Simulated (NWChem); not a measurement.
## Single-point calculation, with input and output: Si$_{2}$H$_{2}$Cl$_{3}$ (charge +1)

System: Si$_{2}$H$_{2}$Cl$_{3}$, charge +1.
Method: B97-D/6-311+G**, RKS, dispersion own D2 (NWChem 7.3.0).

The run did not end well.

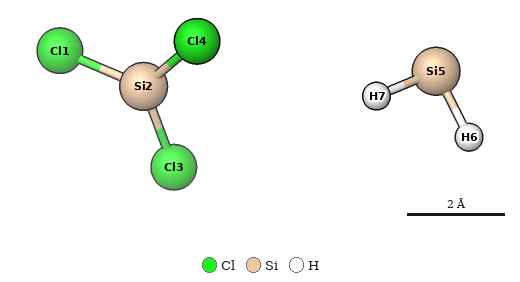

*The structure as given in the input (ball-and-stick view, seen at a tilt; atoms are numbered from 1 in the order of the input).*

Bond lengths as drawn: Cl–Si 1.95 Å and H–Si 1.53 Å.

## The input
```
start cl3h2si2
memory 2200 mb
charge 1

geometry units angstrom noautosym nocenter noautoz
Cl   -1.556000   -0.622300    0.990900
Si    0.000000   -0.000100   -0.000100
Cl    1.772000   -0.669600    0.449500
Cl   -0.216000    1.292000   -1.440300
Si    3.175540    0.618450   -5.118750
H     4.667730    0.840980   -4.893640
H     2.839460    1.343220   -3.819260
end

basis spherical bse
Cl library 6-311+G**
Si library 6-311+G**
H library 6-311+G**
end

dft
xc becke97-d
grid fine
convergence energy 1e-08
iterations 100
mulliken
print low
end

task dft energy
```

Machine: 1 thread of Intel Xeon (Sapphire Rapids), 16 GiB of memory available, shared host.

Launch command:
```bash
nwchem cl3h2si2.nw > cl3h2si2.out
```

## The program's output
```
Northwest Computational Chemistry Package (NWChem) 7.3.0
             --------------------------------------------------------

           Job information
           ---------------

    nwchem branch   = 7.3.0
    use scalapack   = T
    input           = cl3h2si2.nw
    prefix          = cl3h2si2.
    data base       = ./cl3h2si2.db
    status          = startup
    nproc           =        1

           Memory information
           ------------------

    heap     =     72089594 doubles =      550.0 Mbytes
    stack    =     72089599 doubles =      550.0 Mbytes
    global   =    144179200 doubles =     1100.0 Mbytes (distinct from heap & stack)
    total    =    288358393 doubles =     2200.0 Mbytes
    verify   = yes
    hardfail = no

           Directory information
           ---------------------

  0 permanent = .
  0 scratch   = .

                                NWChem Input Module
                                -------------------

 Scaling coordinates for geometry "geometry" by  1.889725989
 (inverse scale =  0.529177249)

                             Geometry "geometry" -> ""
                             -------------------------

 Output coordinates in angstroms (scale by  1.889725989 to convert to a.u.)

  No.       Tag          Charge          X              Y              Z
 ---- ---------------- ---------- -------------- -------------- --------------
    1 Cl                  17.0000    -1.55600000    -0.62230000     0.99090000
    2 Si                  14.0000     0.00000000    -0.00010000    -0.00010000
    3 Cl                  17.0000     1.77200000    -0.66960000     0.44950000
    4 Cl                  17.0000    -0.21600000     1.29200000    -1.44030000
    5 Si                  14.0000     3.17554000     0.61845000    -5.11875000
    6 H                    1.0000     4.66773000     0.84098000    -4.89364000
    7 H                    1.0000     2.83946000     1.34322000    -3.81926000

      Atomic Mass
      -----------

      Cl                34.968850
      Si                27.976930
      H                  1.007825

 Effective nuclear repulsion energy (a.u.)     431.7120296327

            Nuclear Dipole moment (a.u.)
            ----------------------------
        X                 Y               Z
 ---------------- ---------------- ----------------
    98.1991385651    20.4899209490  -151.8869153047

            XYZ format geometry
            -------------------
     7
 geometry
 Cl                   -1.55600000    -0.62230000     0.99090000
 Si                    0.00000000    -0.00010000    -0.00010000
 Cl                    1.77200000    -0.66960000     0.44950000
 Cl                   -0.21600000     1.29200000    -1.44030000
 Si                    3.17554000     0.61845000    -5.11875000
 H                     4.66773000     0.84098000    -4.89364000
 H                     2.83946000     1.34322000    -3.81926000

 ==============================================================================
                                internuclear distances
 ------------------------------------------------------------------------------
       center one      |      center two      | atomic units |  angstroms
 ------------------------------------------------------------------------------
    2 Si               |   1 Cl               |     3.67907  |     1.94688
    3 Cl               |   2 Si               |     3.67908  |     1.94688
    4 Cl               |   2 Si               |     3.67908  |     1.94688
    6 H                |   5 Si               |     2.88258  |     1.52539
    7 H                |   5 Si               |     2.88263  |     1.52542
 ------------------------------------------------------------------------------
                         number of included internuclear distances:          5
 ==============================================================================

 ==============================================================================
                                 internuclear angles
 ------------------------------------------------------------------------------
        center 1       |       center 2       |       center 3       |  degrees
 ------------------------------------------------------------------------------
    1 Cl               |   2 Si               |   3 Cl               |   120.00
    1 Cl               |   2 Si               |   4 Cl               |   120.00
    3 Cl               |   2 Si               |   4 Cl               |   120.00
    6 H                |   5 Si               |   7 H                |    91.17
 ------------------------------------------------------------------------------
                            number of included internuclear angles:          4
 ==============================================================================

                      Basis "ao basis" -> "" (spherical)
                      -----
  [basis functions not shown]

 Summary of "ao basis" -> "" (spherical)
 ------------------------------------------------------------------------------
       Tag                 Description            Shells   Functions and Types
 ---------------- ------------------------------  ------  ---------------------
 Cl                        6-311+G**                14       30   7s6p1d
 Si                        6-311+G**                14       30   7s6p1d
 H                         6-311+G**                 4        6   3s1p

                                 NWChem DFT Module
                                 -----------------

  Caching 1-el integrals
   Time after variat. SCF:      1.0

     ---------------------------------------------
      Total Density - Mulliken Population Analysis
     ---------------------------------------------

    Atom       Charge   Shell Charges
 -----------   ------   -------------------------------------------------------
    1 Cl  17    17.02   0.78  1.19  0.93  1.06  1.05  0.96  7.45 -1.51  1.11  3.14  1.14 -0.13 -0.16  0.02
    2 Si  14    12.93   0.79  1.18  0.98  1.01  0.77  0.24  1.97  3.94  0.40  0.92  0.11  0.09  0.30  0.22
    3 Cl  17    17.02   0.78  1.19  0.93  1.06  1.05  0.96  7.45 -1.51  1.11  3.14  1.15 -0.13 -0.16  0.02
    4 Cl  17    17.03   0.78  1.19  0.93  1.06  1.05  0.97  7.45 -1.52  1.11  3.14  1.16 -0.14 -0.17  0.02
    5 Si  14    13.64   0.79  1.18  1.00  0.99  1.06  0.81  1.98  3.93  0.44  1.06  0.32  0.01  0.02  0.05
    6 H    1     1.14   0.23  0.60  0.30  0.01
    7 H    1     1.21   0.24  0.62  0.35  0.01
   Time prior to 1st pass:      1.0

           Memory utilization after 1st SCF pass:
           Heap Space remaining (MW):       36.02            36021466
          Stack Space remaining (MW):       72.09            72088532

   convergence    iter        energy       DeltaE   RMS-Dens  Diis-err    time
 ---------------- ----- ----------------- --------- --------- ---------  ------
 d= 0,ls=0.0,diis     1  -1960.4809209560 -2.39D+03  2.12D-02  4.76D+00     5.0
 d= 0,ls=0.0,diis     2  -1959.3281844606  1.15D+00  2.78D-02  4.38D+00     8.7
 d= 0,ls=0.5,diis     3  -1958.1879989818  1.14D+00  5.72D-03  5.40D+00    12.3
 d= 0,ls=0.5,diis     4  -1958.7618812809 -5.74D-01  1.26D-02  2.53D+00    15.9
 d= 0,ls=0.5,diis     5  -1960.5113903135 -1.75D+00  2.77D-03  6.23D-01    19.6
 d= 0,ls=0.5,diis     6  -1960.5825190107 -7.11D-02  1.88D-03  1.34D-01    23.2
  Resetting Diis
 d= 0,ls=0.5,diis     7  -1960.6035698650 -2.11D-02  9.97D-04  2.75D-02    26.9
 d= 0,ls=0.5,diis     8  -1960.6082381804 -4.67D-03  9.52D-04  7.21D-03    30.7
 d= 0,ls=0.5,diis     9  -1960.6099355912 -1.70D-03  3.30D-04  2.38D-03    34.6
 d= 0,ls=0.5,diis    10  -1960.6102942715 -3.59D-04  1.60D-04  4.39D-04    38.5
 d= 0,ls=0.5,diis    11  -1960.6103965304 -1.02D-04  8.58D-05  8.84D-05    42.4
 d= 0,ls=0.5,diis    12  -1960.6104251614 -2.86D-05  5.20D-05  2.26D-05    46.4
 d= 0,ls=0.5,diis    13  -1960.6104362703 -1.11D-05  3.40D-05  9.02D-06    50.3
 d= 0,ls=0.5,diis    14  -1960.6104415303 -5.26D-06  2.56D-05  4.95D-06    54.2
 d= 0,ls=0.5,diis    15  -1960.6104445058 -2.98D-06  2.18D-05  3.09D-06    58.0
 d= 0,ls=0.5,diis    16  -1960.6104465260 -2.02D-06  2.08D-05  2.10D-06    61.9
 d= 0,ls=0.5,diis    17  -1960.6104480667 -1.54D-06  2.11D-05  1.67D-06    65.8
 d= 0,ls=0.5,diis    18  -1960.6104494088 -1.34D-06  2.20D-05  1.41D-06    69.6
 d= 0,ls=0.5,diis    19  -1960.6104506574 -1.25D-06  2.30D-05  1.30D-06    73.5
 d= 0,ls=0.5,diis    20  -1960.6104518851 -1.23D-06  2.41D-05  1.26D-06    77.4
 d= 0,ls=0.5,diis    21  -1960.6104531252 -1.24D-06  2.52D-05  1.27D-06    81.2
 d= 0,ls=0.5,diis    22  -1960.6104544037 -1.28D-06  2.64D-05  1.35D-06    85.1
 d= 0,ls=0.5,diis    23  -1960.6104557447 -1.34D-06  2.76D-05  1.46D-06    89.0
 d= 0,ls=0.5,diis    24  -1960.6104571674 -1.42D-06  2.88D-05  1.60D-06    92.8
 d= 0,ls=0.5,diis    25  -1960.6104586925 -1.53D-06  3.01D-05  1.75D-06    96.7
 d= 0,ls=0.5,diis    26  -1960.6104603328 -1.64D-06  3.15D-05  1.94D-06   100.6
 d= 0,ls=0.5,diis    27  -1960.6104621095 -1.78D-06  3.30D-05  2.15D-06   104.5
 d= 0,ls=0.5,diis    28  -1960.6104640400 -1.93D-06  3.44D-05  2.39D-06   108.4
 d= 0,ls=0.5,diis    29  -1960.6104661396 -2.10D-06  3.60D-05  2.64D-06   112.2
 d= 0,ls=0.5,diis    30  -1960.6104684272 -2.29D-06  3.76D-05  3.01D-06   116.1
 d= 0,ls=0.5,diis    31  -1960.6104709288 -2.50D-06  3.94D-05  3.32D-06   120.0
 d= 0,ls=0.5,diis    32  -1960.6104736585 -2.73D-06  4.15D-05  3.72D-06   123.8
 d= 0,ls=0.5,diis    33  -1960.6104766352 -2.98D-06  4.33D-05  4.17D-06   127.7
 d= 0,ls=0.5,diis    34  -1960.6104799019 -3.27D-06  4.54D-05  4.57D-06   131.6
 d= 0,ls=0.5,diis    35  -1960.6104834676 -3.57D-06  4.75D-05  5.03D-06   135.5
 d= 0,ls=0.5,diis    36  -1960.6104873340 -3.87D-06  4.98D-05  5.81D-06   139.4
 d= 0,ls=0.5,diis    37  -1960.6104915889 -4.25D-06  5.22D-05  6.51D-06   143.3
 d= 0,ls=0.5,diis    38  -1960.6104962393 -4.65D-06  5.46D-05  7.35D-06   147.2
 d= 0,ls=0.5,diis    39  -1960.6105013372 -5.10D-06  5.74D-05  8.10D-06   151.0
 d= 0,ls=0.5,diis    40  -1960.6105068431 -5.51D-06  6.01D-05  9.41D-06   154.9
 d= 0,ls=0.5,diis    41  -1960.6105129285 -6.09D-06  6.33D-05  1.04D-05   158.8
 d= 0,ls=0.5,diis    42  -1960.6105195281 -6.60D-06  6.64D-05  1.18D-05   162.6
 d= 0,ls=0.5,diis    43  -1960.6105267606 -7.23D-06  6.98D-05  1.34D-05   166.5
 d= 0,ls=0.5,diis    44  -1960.6105346549 -7.89D-06  7.34D-05  1.52D-05   170.4
 d= 0,ls=0.5,diis    45  -1960.6105432449 -8.59D-06  7.71D-05  1.75D-05   174.3
 d= 0,ls=0.5,diis    46  -1960.6105526879 -9.44D-06  8.05D-05  1.98D-05   178.2
 d= 0,ls=0.5,diis    47  -1960.6105631438 -1.05D-05  8.57D-05  2.13D-05   182.1
 d= 0,ls=0.5,diis    48  -1960.6105739117 -1.08D-05  9.02D-05  2.72D-05   185.9
 d= 0,ls=0.5,diis    49  -1960.6105860310 -1.21D-05  9.48D-05  3.19D-05   189.8
 d= 0,ls=0.5,diis    50  -1960.6105994058 -1.34D-05  9.84D-05  3.59D-05   193.7
 d= 0,ls=0.5,diis    51  -1960.6106145997 -1.52D-05  1.03D-04  3.69D-05   197.6
 d= 0,ls=0.5,diis    52  -1960.6106306673 -1.61D-05  1.10D-04  4.00D-05   201.5
 d= 0,ls=0.5,diis    53  -1960.6106470859 -1.64D-05  1.17D-04  4.98D-05   205.4
 d= 0,ls=0.5,diis    54  -1960.6106649592 -1.79D-05  1.23D-04  6.07D-05   209.2
 d= 0,ls=0.5,diis    55  -1960.6106844747 -1.95D-05  1.32D-04  7.29D-05   213.1
 d= 0,ls=0.5,diis    56  -1960.6107052043 -2.07D-05  1.38D-04  8.93D-05   217.0
 d= 0,ls=0.5,diis    57  -1960.6107284941 -2.33D-05  1.46D-04  1.02D-04   220.9
 d= 0,ls=0.5,diis    58  -1960.6107533714 -2.49D-05  1.53D-04  1.17D-04   224.8
 d= 0,ls=0.5,diis    59  -1960.6107798749 -2.65D-05  1.61D-04  1.34D-04   228.7
 d= 0,ls=0.5,diis    60  -1960.6108089330 -2.91D-05  1.55D-04  1.51D-04   232.6
 d= 0,ls=0.5,diis    61  -1960.6108465841 -3.77D-05  1.59D-04  1.20D-04   236.5
 d= 0,ls=0.5,diis    62  -1960.6108800076 -3.34D-05  1.79D-04  1.17D-04   240.4
 d= 0,ls=0.5,diis    63  -1960.6109064242 -2.64D-05  1.99D-04  1.67D-04   244.3
 d= 0,ls=0.5,diis    64  -1960.6109302651 -2.38D-05  2.02D-04  2.45D-04   248.2
 d= 0,ls=0.5,diis    65  -1960.6109620598 -3.18D-05  2.29D-04  2.83D-04   252.1
 d= 0,ls=0.5,diis    66  -1960.6109828141 -2.08D-05  2.22D-04  3.96D-04   256.0
 d= 0,ls=0.5,diis    67  -1960.6110233967 -4.06D-05  2.07D-04  3.93D-04   259.9
 d= 0,ls=0.5,diis    68  -1960.6110745388 -5.11D-05  1.99D-04  3.30D-04   263.8
 d= 0,ls=0.5,diis    69  -1960.6111215495 -4.70D-05  1.59D-04  2.71D-04   267.7
 d= 0,ls=0.5,diis    70  -1960.6111793231 -5.78D-05  1.27D-04  1.15D-04   271.6
 d= 0,ls=0.5,diis    71  -1960.6112157138 -3.64D-05  9.84D-05  3.59D-05   275.5
 d= 0,ls=0.5,diis    72  -1960.6112316166 -1.59D-05  7.03D-05  2.01D-05   279.4
 d= 0,ls=0.5,diis    73  -1960.6112381961 -6.58D-06  5.42D-05  3.25D-05   283.4
 d= 0,ls=0.5,diis    74  -1960.6112417539 -3.56D-06  4.85D-05  4.99D-05   287.3
 d= 0,ls=0.5,diis    75  -1960.6112495013 -7.75D-06  5.34D-05  4.97D-05   291.2
 d= 0,ls=0.5,diis    76  -1960.6112606880 -1.12D-05  5.97D-05  4.00D-05   295.0
 d= 0,ls=0.5,diis    77  -1960.6112736554 -1.30D-05  6.27D-05  2.81D-05   298.9
 d= 0,ls=0.5,diis    78  -1960.6112864115 -1.28D-05  6.78D-05  1.99D-05   302.8
 d= 0,ls=0.5,diis    79  -1960.6112991460 -1.27D-05  4.78D-05  1.44D-05   306.7
 d= 0,ls=0.5,diis    80  -1960.6113056819 -6.54D-06  5.20D-05  2.11D-05   310.6
 d= 0,ls=0.5,diis    81  -1960.6113156528 -9.97D-06  4.36D-05  1.73D-05   314.5
 d= 0,ls=0.5,diis    82  -1960.6113232025 -7.55D-06  3.82D-05  1.94D-05   318.4
 d= 0,ls=0.5,diis    83  -1960.6113297290 -6.53D-06  3.60D-05  2.28D-05   322.3
 d= 0,ls=0.5,diis    84  -1960.6113366804 -6.95D-06  3.52D-05  2.36D-05   326.2
 d= 0,ls=0.5,diis    85  -1960.6113440035 -7.32D-06  3.52D-05  2.30D-05   330.1
 d= 0,ls=0.5,diis    86  -1960.6113517307 -7.73D-06  3.82D-05  2.13D-05   334.0
 d= 0,ls=0.5,diis    87  -1960.6113604543 -8.72D-06  4.10D-05  1.74D-05   337.8
 d= 0,ls=0.5,diis    88  -1960.6113696239 -9.17D-06  4.30D-05  1.36D-05   341.7
 d= 0,ls=0.5,diis    89  -1960.6113788161 -9.19D-06  4.25D-05  1.11D-05   345.6
 d= 0,ls=0.5,diis    90  -1960.6113877359 -8.92D-06  3.94D-05  9.67D-06   349.5
 d= 0,ls=0.5,diis    91  -1960.6113960777 -8.34D-06  3.79D-05  9.47D-06   353.4
 d= 0,ls=0.5,diis    92  -1960.6114043119 -8.23D-06  3.74D-05  9.31D-06   357.3
 d= 0,ls=0.5,diis    93  -1960.6114126362 -8.32D-06  3.68D-05  8.99D-06   361.2
 d= 0,ls=0.5,diis    94  -1960.6114209621 -8.33D-06  3.60D-05  8.80D-06   365.1
 d= 0,ls=0.5,diis    95  -1960.6114292840 -8.32D-06  3.79D-05  8.69D-06   368.9
 d= 0,ls=0.5,diis    96  -1960.6114380030 -8.72D-06  3.85D-05  8.49D-06   372.9
 d= 0,ls=0.5,diis    97  -1960.6114468165 -8.81D-06  4.04D-05  8.81D-06   376.8
 d= 0,ls=0.5,diis    98  -1960.6114557840 -8.97D-06  4.23D-05  9.97D-06   380.7
 d= 0,ls=0.5,diis    99  -1960.6114648121 -9.03D-06  4.37D-05  1.23D-05   384.6
 d= 0,ls=0.5,diis   100  -1960.6114738375 -9.03D-06  4.51D-05  1.56D-05   388.5

      Calculation failed to converge
      ------------------------------

         Total DFT energy =    -1960.611482800517
      One electron energy =    -3555.213524063654
           Coulomb energy =     1290.095984807205
    Exchange-Corr. energy =     -127.201647647087
 Nuclear repulsion energy =      431.712029632733

    Dispersion correction =       -0.004325529715

 Numeric. integr. density =       80.000000833722

     Total iterative time =    391.3s

     ---------------------------------------------
      Total Density - Mulliken Population Analysis
     ---------------------------------------------

    Atom       Charge   Shell Charges
 -----------   ------   -------------------------------------------------------
    1 Cl  17    16.71   0.78  1.19  0.90  1.09  1.05  1.01  7.43 -1.52  1.09  2.96  1.09 -0.18 -0.19  0.03
    2 Si  14    13.97   0.79  1.18  0.95  1.03  0.92  0.27  1.98  3.89  0.61  1.32  0.13  0.16  0.40  0.33
    3 Cl  17    16.71   0.78  1.19  0.90  1.09  1.05  1.01  7.43 -1.52  1.09  2.96  1.09 -0.19 -0.19  0.03
    4 Cl  17    16.69   0.78  1.19  0.90  1.09  1.05  1.01  7.43 -1.52  1.09  2.95  1.09 -0.19 -0.19  0.03
    5 Si  14    13.65   0.79  1.18  0.96  1.02  1.01  0.86  1.98  3.90  0.52  1.08  0.24  0.02  0.03  0.06
    6 H    1     1.10   0.25  0.58  0.25  0.01
    7 H    1     1.17   0.25  0.59  0.32  0.01

     -------------------------------------------
      Total Density - Lowdin Population Analysis
     -------------------------------------------

    Atom       Charge   Shell Charges
 -----------   ------   -------------------------------------------------------
    1 Cl  17    16.84   0.90  1.09  0.94  1.04  0.89  0.79  4.49  0.93  1.70  2.64  1.13  0.10  0.18  0.03
    2 Si  14    13.55   0.90  1.08  0.94  1.01  0.57  0.27  2.17  3.52  0.82  1.14  0.45  0.07  0.14  0.46
    3 Cl  17    16.85   0.90  1.09  0.94  1.04  0.89  0.79  4.49  0.93  1.70  2.64  1.13  0.10  0.18  0.03
    4 Cl  17    16.85   0.90  1.09  0.94  1.04  0.89  0.79  4.49  0.93  1.70  2.64  1.13  0.10  0.19  0.03
    5 Si  14    13.67   0.90  1.08  0.96  1.02  0.79  0.65  2.16  3.51  0.72  0.99  0.50  0.15  0.15  0.07
    6 H    1     1.11   0.26  0.52  0.30  0.03
    7 H    1     1.14   0.26  0.53  0.31  0.03
 ------------------------------------------------------------------------
 dft energy failed                                                                                  0
 ------------------------------------------------------------------------
 ------------------------------------------------------------------------
  current input line :
    30: task dft energy
 ------------------------------------------------------------------------
 ------------------------------------------------------------------------
 This type of error is most commonly associated with calculations not reaching convergence criteria
 ------------------------------------------------------------------------

0:dft energy failed:Received an Error in Communication
  Errorcode: -1
```

## Outcome

| quantity | value |
| --- | --- |
| outcome | not converged |
| wall time | 6.6 min |
| peak memory | 0.12 GiB |

## Diagnosis

The run did not converge. Its last values are not results. Notes on the run: dft energy failed.
